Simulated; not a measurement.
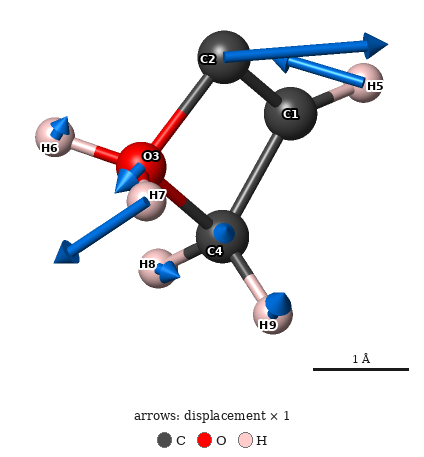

This is a relaxation of C$_{3}$H$_{5}$O (charge +1). The starting structure is drawn; blue arrows show the displacements, at their true length. The two geometries are superimposed by the best rigid fit.

A ball-and-stick model, seen from a free direction.



Theory: RKS PBE-D4/def2-SVP.

Input
```yaml
crystal:
  periodic: [false, false, false]
  atoms:
    - {symbol: C, position_ang: [-0.685449, 0.656005, -0.357196]}
    - {symbol: C, position_ang: [0.618305, 0.777560, -0.484569]}
    - {symbol: O, position_ang: [0.956980, -0.363199, 0.387080]}
    - {symbol: C, position_ang: [-0.565865, -0.564740, 0.488372]}
    - {symbol: H, position_ang: [-1.531256, 1.235737, -0.690378]}
    - {symbol: H, position_ang: [1.518514, -0.000829, 1.090121]}
    - {symbol: H, position_ang: [1.443994, -1.093952, -0.040745]}
    - {symbol: H, position_ang: [-0.826714, -0.499275, 1.543651]}
    - {symbol: H, position_ang: [-0.828243, -1.525418, 0.045239]}
basis:
  gaussian: {orbitals: def2-SVP}
total_charge: 1
hamiltonian: {xc: pbe, dispersion: d4}
relax: {f_tol: 0.03, max_steps: 250}
```

Command:
```bash
dft run in.yaml --threads 2 --pin off --events-out ev --progress --plain --max-ram 4352MiB
```

Which element moves most?

Answer. Carbon: up to 1.79 Å, against 1.30 Å for hydrogen.

What happened in the run?

Answer. The energy falls by 288.7 kJ/mol in 15 geometry steps. The largest force component goes from 6.3 to 0.016 eV/Å. The largest move after the best rigid fit is that of C2, 1.79 Å. By element the largest moves are C 1.79 Å, H 1.30 Å, O 0.44 Å. Some distances before and after: C2–O3 1.475 → 3.407 Å, C2–C4 2.037 → 2.582 Å, O3–C4 1.539 → 1.594 Å, C1–H5 1.078 → 1.127 Å. Bonds break, among them: C2–O3 (1.48 → 3.41 Å). Bond angles that change, for instance: C2–C1–C4 92.9° → 135.8°, C2–C1–H5 134.3° → 101.4°, C1–C4–O3 86.3° → 108.2°. Among other motions, groups turn about C1–C4 by about 85°, O3–C4 by about 70°.

Cost: the run behind this (9 atoms in its input) took 17 s (wall time) on 2 threads of Arm Neoverse V2. The host was shared with other jobs. The program was a development build.
